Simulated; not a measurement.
Single-point calculation of SrRe

SrRe (Pm-3m, 2 atoms in the cell), computed with DFT, PBE, plane waves, PAW, no spin polarisation.

The structure was built on a prototype by a generator; it need not be a known phase. Some settings of this run were made unusual or wrong on purpose. Figures and captions count atoms from 1; the log counts them from 0 in places.

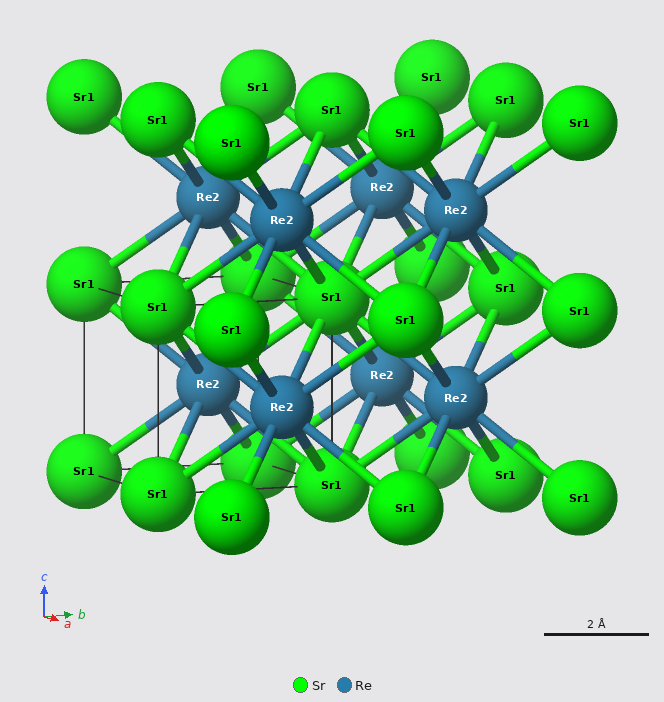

**Figure 1.** The structure (ball-and-stick view of the cell of the calculation, repeated 2 × 2 × 2, seen slightly off an axis; atoms are numbered from 1 in the order of the input). An atom can appear more than once, as a periodic image. Near neighbours in the periodic cell (some may lie outside the picture): Sr has 8 Re at 3.15 Å; Re has 8 Sr at 3.15 Å.

Input file:
```yaml
crystal:
  lattice:
    - [3.6380263064, 0.0, 0.0]
    - [0.0, 3.6380263064, 0.0]
    - [0.0, 0.0, 3.6380263064]
  atoms:
    - { symbol: Sr, position: [0.0, 0.0, 0.0] }
    - { symbol: Re, position: [0.5, 0.5, 0.5] }
basis:
  ecutwfc: 420
  ecutrho_ratio: 4
kpoints:
  mp_grid: { grid: [10, 10, 10] }
hamiltonian:
  xc: pbe
scf:
  occupations: { method: fermi_dirac, width: 5.0 }
  max_iter: 80
output:
  forces: true
  stress: true
```

Hardware: 2 threads of Arm Neoverse V1, 24 GiB of memory available, shared host.

Command:
```bash
dft run input.yaml --threads 2 --pin off --max-ram 2662MiB --backend cpu --events-out ev --progress --plain --runs-dir out
```

Output:
```
band count auto-derived: 103 (N_el = 25.0; filled up to band 13; 17 by the electrons, moments and atoms)
Engine: dft, aarch64-unknown-linux-gnu
Pseudopotentials: kind: paw
Pseudopotential: Sr, paw, valence charge 10, recommended cutoff 420 eV (normal), Sr.paw
Pseudopotential: Re, paw, valence charge 15, recommended cutoff 420 eV (normal), Re.paw
Functional definition: PBE
  parameter kappa = 0.804
  parameter beta = 0.06672455060314922
  exchange = pbe_x(kappa = kappa, mu = beta*pi^2/3)
  correlation = pbe_c(beta = beta)
Crystal: 2 atoms, lattice volume = 48.150 Å³
Basis set: ecut = 420 eV, 925 PW (Γ), exchange–correlation on 50×50×50 points (8 copies of the dense FFT grid, shifted against one another)
Bands: 103, of which v1, the nominal top of the filled ones, is band 13 counted from 1 (12 counted from 0)
Symmetry: 48 space group operations
Space group: Pm-3m (ITA 221), of the structure as read, at distance tolerance 3.6e-5 Å
k-points: 56 of 1000
Non-local potential: Sr, projectors of the file, l = 0: 3, l = 1: 2, l = 2: 2
Non-local potential: Re, projectors of the file, l = 0: 3, l = 1: 2, l = 2: 2, l = 3: 1
PAW form: soft (Blöchl's): semilocal exchange-correlation on the pseudo side does not see the compensation charge
PAW one-centre angular grid: Sr, 110 points (default); XC on 64 Gauss nodes
PAW one-centre angular grid: Re, 590 points (default); XC on 64 Gauss nodes
Initial density: superposition of atomic densities (neutral atoms: chi_scale 0, normalization atom), corrected by the library's trained network
Initial wavefunctions: pseudopotential atomic-orbital guess
Functional: x = pbe(κ = 0.804, μ = 0.2195149727645171), c = pbe(β = 0.06672455060314922)
SCF iter   1: F=—  HF=-14468.041657 eV  |F-HF|=—  |Δ(HF+E_count)|=         —  Δρ=4.59e-2  dr2=2.63e0  ethr=1.77e-3  ⟨swp⟩=6.0  Hψ=24621  notcnv=0
preconditioner: auto → Kerker (q_TF=auto, 2.446 Å⁻¹)  [metal: Δε(μ)=0.023 eV  Ē_g=52.382 eV  σ=5.000 eV  W_gap=0.00  n_scr=18 (ndim 8)  ℏωp=20.7 eV  f_vac=0.000  D(μ)=1.21/eV (n_scr^D=6)]
SCF iter   2: F=—  HF=-14467.497207 eV  |F-HF|=—  |Δ(HF+E_count)|=   5.44e-1  Δρ=2.53e-2  dr2=6.54e-1  ethr=1.77e-3  ⟨swp⟩=1.0  Hψ=6664  notcnv=0
SCF iter   3: F=—  HF=-14467.327954 eV  |F-HF|=—  |Δ(HF+E_count)|=   1.69e-1  Δρ=7.37e-3  dr2=3.43e-2  ethr=1.77e-3  ⟨swp⟩=1.0  Hψ=5768  notcnv=0
SCF iter   4: F=—  HF=-14467.321465 eV  |F-HF|=—  |Δ(HF+E_count)|=   6.49e-3  Δρ=1.44e-3  dr2=9.49e-4  ethr=1.37e-4  ⟨swp⟩=1.0  Hψ=6040  notcnv=0
SCF iter   5: F=—  HF=-14467.321592 eV  |F-HF|=—  |Δ(HF+E_count)|=   1.27e-4  Δρ=2.08e-4  dr2=2.06e-5  ethr=3.79e-6  ⟨swp⟩=1.0  Hψ=5768  notcnv=0
SCF iter   6: F=—  HF=-14467.321539 eV  |F-HF|=—  |Δ(HF+E_count)|=   5.29e-5  Δρ=5.01e-5  dr2=8.72e-7  ethr=8.24e-8  ⟨swp⟩=1.3  Hψ=6563  notcnv=0
SCF iter   7: F=-14467.321539 eV  HF=-14467.321539 eV  |F-HF|=1.08e-8  |Δ(HF+E_count)|=   4.04e-7  Δρ=8.65e-6  dr2=1.83e-8  ethr=4.00e-10  ⟨swp⟩=4.0  Hψ=10321  notcnv=0
SCF 1 converged in 7 iterations: F = -14467.321539 eV  dr2 = 1.83e-8
  greatest PAW one-centre occupation: 1.000 electrons in one spin orbital (limit 2), on the Re atom at site 1 (counted from 0), in its partial waves of l = 0
```

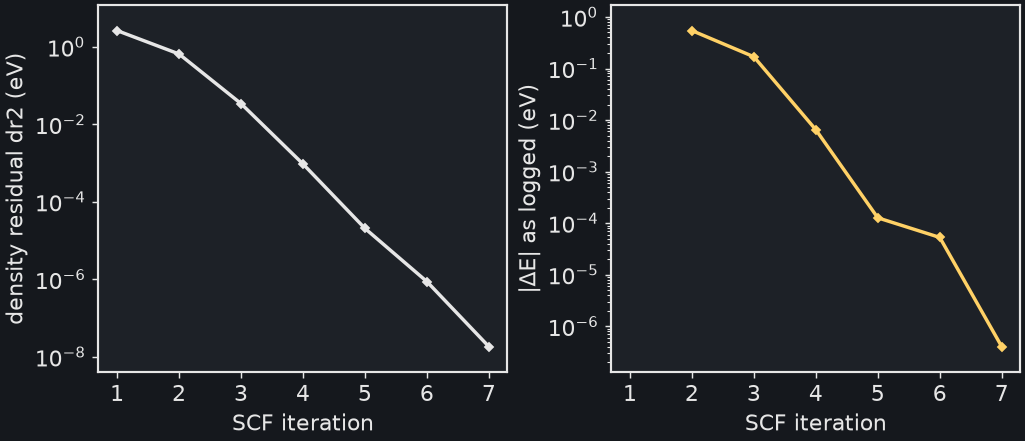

**Figure 2.** Convergence of the self-consistent field: density residual dr2 and size of the energy change against the SCF iteration. The residual falls at every step.

```
SCF converged after 7 iterations
Free energy (F): -14467.321539 eV
Harris-Foulkes:  -14467.321539 eV  (|F-HF|=1.08e-8)
Internal energy: -14371.480839 eV  (E = F + TS)
E sigma→0 (E₀):  -14419.401189 eV
Entropy (-TS):   -95.840701 eV (-47920.350 meV/atom)
Fermi energy:    11.046479 eV
--- Per-component energies (eV) ---
  E_band       = -239.644746
  E_kinetic    = 815.487510
  E_local      = -1759.197782  (includes V_loc(G=0)·N_el)
  E_nonlocal   = 252.296820
  E_hartree    = 547.682542
  E_xc         = -571.925852
  E_vxc        = -459.447710  (∫ρ·V_xc dr)
  E_paw        = -11354.781897  (= ΣΔE_a)
  E_vpaw       = -184.145136  (= ΣTr[D̂ρ^β])
  E_aug_tail   = -0.000078  (compensation charges beyond the density's cutoff)
  E_ewald      = -2301.042101
  E_smearing   = -95.840701  (= −TS)
  E_closure    = -0.000000  (closes the sum)
  Σ components = -14467.321539   (vs F -14467.321539, Δ=0.00e0)
--- Forces (eV/Å), atoms counted from 1 ---
  atom   1  Sr    -0.00000000     0.00000000    -0.00000000
  atom   2  Re     0.00000000     0.00000000     0.00000000
  max |Σ_I F_I| component: 2.94e-29 eV/Å
--- Stress (GPa, compression-positive) ---
       73.832814      -0.000000       0.000000
       -0.000000      73.832814      -0.000000
        0.000000       0.000000      73.832814
  P = ⅓ Tr σ = 73.8328 GPa (738.328 kbar)
```

What the run reported:

| quantity | value |
| --- | --- |
| outcome | converged |
| space group (tolerance 0.01 Å) | Pm-3m (221) |
| electrons treated | 25 |
| free energy | −14467.3215 eV |
| Fermi energy | 11.046 eV |
| pressure | 73.83 GPa |
| largest force (length of the vector) | under 0.001 eV/Å |
| wall time | 5.4 s (CPU time 11 s) |
| peak memory | 0.45 GiB |

What went wrong:

A setting was made wrong on purpose: a smearing of electronvolts (`scf.occupations`). So wide a smearing fills empty bands and washes out gaps and moments. The run converged all the same; its numbers are those of the faulty input and shouldn't be used.
